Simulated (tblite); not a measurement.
## Saddle-point search, with input and output: C8H9B

- system: C8H9B, SMILES BC1=CC=CC=CC1=C
- method: GFN2-xTB saddle search (eigenvector following) and harmonic vibrations, gas phase (tblite 0.8.0)

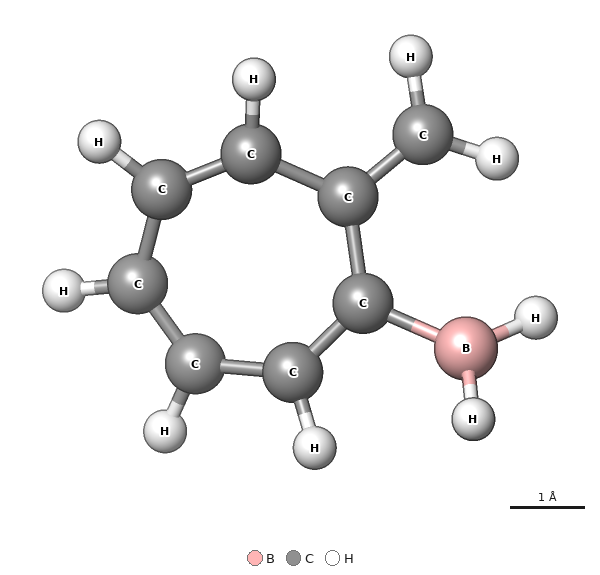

*The structure as given in the input (ball-and-stick view, seen on its broad side).*

The input:
```
{"job": {"xc": "GFN2-xTB", "basis": "xTB", "kind": "saddle"}, "charge": 0, "multiplicity": 1}
B      1.873597    -1.405449     1.061746
C      0.656863    -0.638759     0.475804
C     -0.453941    -1.417287     0.360835
C     -1.673298    -1.210702    -0.364738
C     -2.214442    -0.036116    -0.739331
C     -1.677144     1.268115    -0.476666
C     -0.415394     1.587638    -0.152546
C      0.769965     0.739670    -0.028981
C      1.957798     1.314241    -0.267719
H      1.712171    -2.163604     1.937769
H      2.936785    -1.317239     0.585556
H     -0.389999    -2.402725     0.810166
H     -2.232373    -2.114286    -0.577127
H     -3.175553    -0.052168    -1.237765
H     -2.384539     2.081193    -0.590630
H     -0.199523     2.642444    -0.022113
H      2.887103     0.784682    -0.185005
H      2.021923     2.340352    -0.589256
```

The first line tells a small driver script what to run in tblite; the rest is the geometry in Å.

Run on 1 CPU thread, shared host.

Command:
```bash
OMP_NUM_THREADS=1 python <driver script> task.json out
```

What the program printed:
```
step      E/eV     max force
  0    -621.62038   0.0367
  1    -621.61972   0.0522
  2    -621.61719   0.1064
  3    -621.61912   0.0198
  4    -621.61789   0.0278
  5    -621.61762   0.0189
  6    -621.61765   0.0014
lowest wavenumbers (cm-1): -92.5 122.1 142.0 267.1 296.5 326.6
```

Trajectory as extended XYZ (Å, eV, eV/Å), 7 frames, from step=0 to step=6:
```
18
Properties=species:S:1:pos:R:3:forces:R:3 step=0 energy=-621.62038
B     1.8736   -1.4054    1.0617    0.0000   0.0030   0.0090
C     0.6569   -0.6388    0.4758   -0.0060  -0.0090  -0.0020
C    -0.4539   -1.4173    0.3608    0.0200   0.0070  -0.0110
C    -1.6733   -1.2107   -0.3647   -0.0050   0.0030  -0.0100
C    -2.2144   -0.0361   -0.7393   -0.0010  -0.0040   0.0060
C    -1.6771    1.2681   -0.4767   -0.0010   0.0010   0.0040
C    -0.4154    1.5876   -0.1525   -0.0010  -0.0040  -0.0010
C     0.7700    0.7397   -0.0290    0.0030  -0.0030   0.0010
C     1.9578    1.3142   -0.2677    0.0010   0.0010  -0.0070
H     1.7122   -2.1636    1.9378   -0.0120  -0.0040  -0.0030
H     2.9368   -1.3172    0.5856    0.0110   0.0180   0.0300
H    -0.3900   -2.4027    0.8102    0.0040  -0.0040  -0.0120
H    -2.2324   -2.1143   -0.5771   -0.0090  -0.0020  -0.0020
H    -3.1756   -0.0522   -1.2378   -0.0110   0.0020   0.0080
H    -2.3845    2.0812   -0.5906    0.0030   0.0020   0.0090
H    -0.1995    2.6424   -0.0221    0.0040   0.0020  -0.0030
H     2.8871    0.7847   -0.1850   -0.0020  -0.0050  -0.0080
H     2.0219    2.3404   -0.5893    0.0020  -0.0010  -0.0070
18
Properties=species:S:1:pos:R:3:forces:R:3 step=1 energy=-621.61972
B     1.8815   -1.4130    1.0359    0.0030   0.0010   0.0040
C     0.6618   -0.6447    0.4554   -0.0010   0.0040  -0.0030
C    -0.4481   -1.4248    0.3409   -0.0140  -0.0020  -0.0130
C    -1.6907   -1.2134   -0.3439    0.0040  -0.0070   0.0020
C    -2.2384   -0.0389   -0.7104   -0.0020   0.0260   0.0010
C    -1.6781    1.2658   -0.5016   -0.0070  -0.0130  -0.0030
C    -0.4093    1.5844   -0.2006    0.0140   0.0100  -0.0010
C     0.7731    0.7419   -0.0299    0.0410   0.0310  -0.0060
C     1.9668    1.3293   -0.2155   -0.0410  -0.0320   0.0040
H     1.7149   -2.1835    1.9004   -0.0040  -0.0020  -0.0040
H     2.9509   -1.3113    0.5763    0.0000   0.0100   0.0180
H    -0.3704   -2.4177    0.7719   -0.0030   0.0070  -0.0090
H    -2.2670   -2.1138   -0.5250    0.0130   0.0130   0.0030
H    -3.2209   -0.0558   -1.1678    0.0290   0.0080   0.0150
H    -2.3739    2.0852   -0.6417    0.0040  -0.0140   0.0060
H    -0.1859    2.6442   -0.1212   -0.0050  -0.0410   0.0000
H     2.8975    0.8085   -0.0945   -0.0270   0.0050  -0.0080
H     2.0363    2.3576   -0.5287   -0.0030  -0.0040  -0.0050
18
Properties=species:S:1:pos:R:3:forces:R:3 step=2 energy=-621.61719
B     1.8896   -1.4253    0.9986   -0.0090   0.0130  -0.0050
C     0.6637   -0.6448    0.4455    0.0030   0.0080  -0.0030
C    -0.4472   -1.4253    0.3406   -0.0140  -0.0060  -0.0100
C    -1.7040   -1.2137   -0.3172    0.0090  -0.0110   0.0080
C    -2.2515   -0.0422   -0.6934    0.0080   0.0470   0.0020
C    -1.6776    1.2634   -0.5311   -0.0220  -0.0260  -0.0090
C    -0.4064    1.5833   -0.2406    0.0490   0.0140   0.0040
C     0.7727    0.7473   -0.0234    0.0780   0.0640  -0.0130
C     1.9702    1.3458   -0.1579   -0.0800  -0.0680   0.0170
H     1.7363   -2.1869    1.8730   -0.0030  -0.0040   0.0040
H     2.9468   -1.3429    0.5087    0.0050   0.0100  -0.0010
H    -0.3592   -2.4217    0.7618   -0.0030   0.0050  -0.0040
H    -2.2910   -2.1128   -0.4707    0.0190   0.0240   0.0040
H    -3.2435   -0.0624   -1.1288    0.0160   0.0100   0.0070
H    -2.3655    2.0847   -0.7004    0.0110  -0.0310   0.0050
H    -0.1788    2.6451   -0.2018   -0.0040  -0.0570   0.0000
H     2.9003    0.8328    0.0025   -0.0560   0.0120  -0.0060
H     2.0451    2.3754   -0.4655   -0.0060  -0.0040  -0.0010
18
Properties=species:S:1:pos:R:3:forces:R:3 step=3 energy=-621.61912
B     1.8853   -1.4167    1.0233    0.0010   0.0010   0.0030
C     0.6635   -0.6467    0.4490    0.0000   0.0010  -0.0010
C    -0.4469   -1.4267    0.3359   -0.0060  -0.0010  -0.0050
C    -1.6970   -1.2131   -0.3331    0.0020  -0.0030   0.0000
C    -2.2455   -0.0389   -0.6995    0.0000   0.0110   0.0000
C    -1.6775    1.2648   -0.5135   -0.0030  -0.0050   0.0000
C    -0.4066    1.5824   -0.2199    0.0060   0.0030   0.0010
C     0.7735    0.7427   -0.0287    0.0150   0.0120  -0.0030
C     1.9675    1.3351   -0.1932   -0.0150  -0.0130   0.0000
H     1.7190   -2.1951    1.8808   -0.0030  -0.0020  -0.0030
H     2.9559   -1.3078    0.5685    0.0010   0.0070   0.0110
H    -0.3648   -2.4222    0.7597   -0.0020   0.0020  -0.0030
H    -2.2793   -2.1119   -0.5008    0.0060   0.0050  -0.0010
H    -3.2341   -0.0556   -1.1423    0.0100   0.0030   0.0050
H    -2.3690    2.0853   -0.6662    0.0020  -0.0060   0.0040
H    -0.1800    2.6421   -0.1604   -0.0020  -0.0150   0.0020
H     2.8975    0.8182   -0.0557   -0.0110   0.0020  -0.0070
H     2.0387    2.3641   -0.5040   -0.0020  -0.0020  -0.0040
18
Properties=species:S:1:pos:R:3:forces:R:3 step=4 energy=-621.61789
B     1.8900   -1.4233    1.0019   -0.0020   0.0050  -0.0020
C     0.6642   -0.6467    0.4442    0.0020   0.0010  -0.0010
C    -0.4468   -1.4268    0.3369   -0.0030  -0.0010  -0.0020
C    -1.7041   -1.2129   -0.3179    0.0020  -0.0010   0.0010
C    -2.2521   -0.0403   -0.6907    0.0030   0.0110   0.0010
C    -1.6768    1.2633   -0.5302   -0.0060  -0.0070  -0.0010
C    -0.4047    1.5815   -0.2418    0.0130   0.0030   0.0020
C     0.7730    0.7455   -0.0249    0.0200   0.0170  -0.0040
C     1.9684    1.3439   -0.1608   -0.0210  -0.0180   0.0030
H     1.7322   -2.1966    1.8655   -0.0020  -0.0020   0.0010
H     2.9534   -1.3249    0.5282   -0.0010   0.0050   0.0040
H    -0.3596   -2.4239    0.7559   -0.0010   0.0010  -0.0010
H    -2.2920   -2.1107   -0.4707    0.0050   0.0060   0.0000
H    -3.2454   -0.0586   -1.1223    0.0040   0.0030   0.0010
H    -2.3641    2.0843   -0.6991    0.0030  -0.0080   0.0030
H    -0.1756    2.6417   -0.2043   -0.0010  -0.0140   0.0020
H     2.8973    0.8312   -0.0012   -0.0150   0.0030  -0.0040
H     2.0425    2.3734   -0.4689   -0.0020  -0.0010  -0.0020
18
Properties=species:S:1:pos:R:3:forces:R:3 step=5 energy=-621.61762
B     1.8935   -1.4274    0.9849    0.0080   0.0020  -0.0050
C     0.6640   -0.6462    0.4416    0.0030   0.0000  -0.0010
C    -0.4471   -1.4266    0.3394    0.0000  -0.0010  -0.0010
C    -1.7088   -1.2125   -0.3067    0.0010   0.0010   0.0010
C    -2.2557   -0.0414   -0.6858    0.0020   0.0050   0.0010
C    -1.6760    1.2620   -0.5426   -0.0040  -0.0040  -0.0010
C    -0.4034    1.5809   -0.2567    0.0090   0.0010   0.0010
C     0.7720    0.7478   -0.0212    0.0130   0.0110  -0.0030
C     1.9681    1.3497   -0.1360   -0.0140  -0.0120   0.0040
H     1.7456   -2.1911    1.8590    0.0020   0.0030  -0.0040
H     2.9483   -1.3426    0.4880   -0.0150   0.0000   0.0070
H    -0.3563   -2.4246    0.7557    0.0000   0.0000   0.0000
H    -2.3001   -2.1095   -0.4495    0.0020   0.0030   0.0010
H    -3.2514   -0.0608   -1.1114    0.0000   0.0010   0.0000
H    -2.3605    2.0826   -0.7234    0.0020  -0.0050   0.0010
H    -0.1724    2.6409   -0.2338    0.0000  -0.0070   0.0000
H     2.8950    0.8390    0.0403   -0.0100   0.0020   0.0000
H     2.0452    2.3796   -0.4421   -0.0010  -0.0010   0.0000
18
Properties=species:S:1:pos:R:3:forces:R:3 step=6 energy=-621.61765
B     1.8936   -1.4268    0.9859    0.0010   0.0000   0.0000
C     0.6642   -0.6468    0.4412    0.0000   0.0000   0.0000
C    -0.4471   -1.4270    0.3385    0.0000   0.0000   0.0000
C    -1.7090   -1.2122   -0.3067    0.0000   0.0000   0.0000
C    -2.2559   -0.0409   -0.6850    0.0000   0.0000   0.0000
C    -1.6757    1.2620   -0.5424    0.0000   0.0000   0.0000
C    -0.4029    1.5805   -0.2570    0.0000   0.0000   0.0000
C     0.7721    0.7472   -0.0218    0.0000   0.0000   0.0000
C     1.9677    1.3491   -0.1370    0.0000   0.0000   0.0000
H     1.7444   -2.1956    1.8551    0.0000   0.0000   0.0000
H     2.9502   -1.3355    0.4955   -0.0010   0.0000   0.0010
H    -0.3565   -2.4251    0.7544    0.0000   0.0000   0.0000
H    -2.3007   -2.1089   -0.4492    0.0000   0.0000   0.0000
H    -3.2520   -0.0599   -1.1097    0.0000   0.0000   0.0000
H    -2.3600    2.0826   -0.7230    0.0000   0.0000   0.0000
H    -0.1714    2.6401   -0.2346    0.0000   0.0000   0.0000
H     2.8944    0.8384    0.0389    0.0000   0.0000   0.0000
H     2.0447    2.3789   -0.4433    0.0000   0.0000   0.0000
```

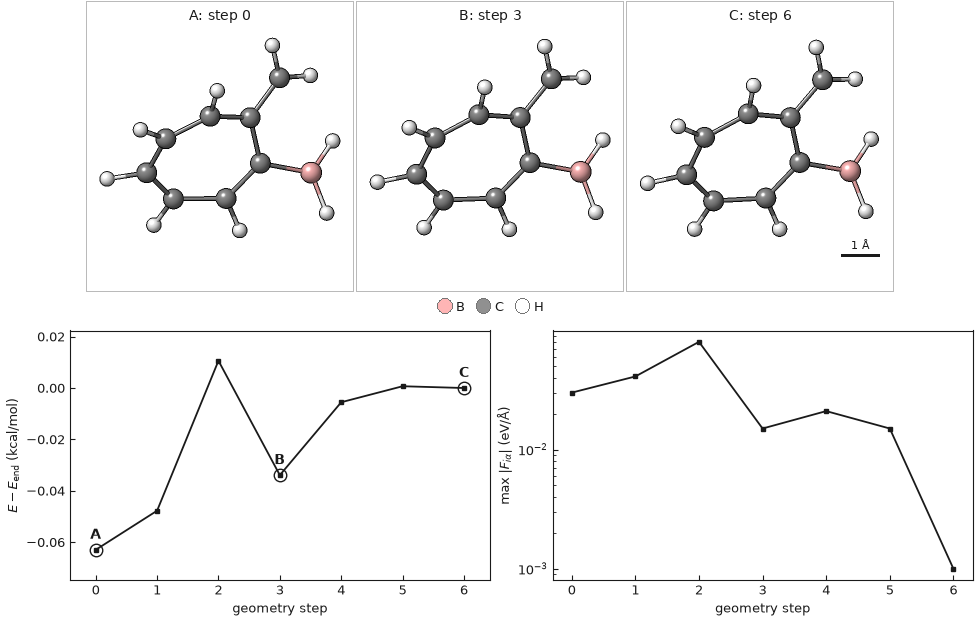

*Frames of the saddle-point search (ball-and-stick view, seen at a tilt) above the curves, on which the letters mark them (steps are counted from 0).*

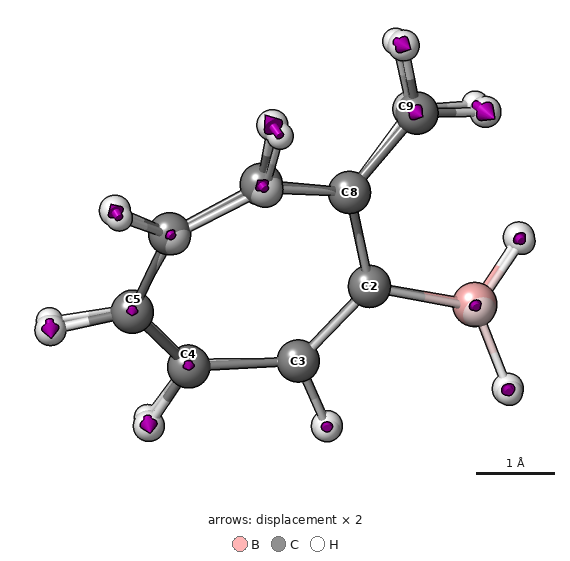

*Start (faint) and end (solid) with the displacements as pink arrows, magnified 2 times (ball-and-stick view, seen at a tilt). The two geometries are laid on each other by the best rigid fit.*

Over 6 geometry steps the energy rises by 0.06 kcal/mol. Largest force component: 0.03 eV/Å at the start, 0.001 eV/Å at the end. The largest move after the best rigid fit is that of H17, 0.23 Å. Largest moves by element: H 0.23 Å, C 0.14 Å, B 0.08 Å. (Atoms are counted from 1 in the order of the input.)

Key numbers:

| quantity | value |
| --- | --- |
| outcome | converged |
| total energy | −621.6176 eV |
| point group | C1 |
| wall time | 6.2 s |
| peak memory | 0.2 GiB |

Hardware used: one thread of Arm Neoverse N1. The machine was shared with other jobs.
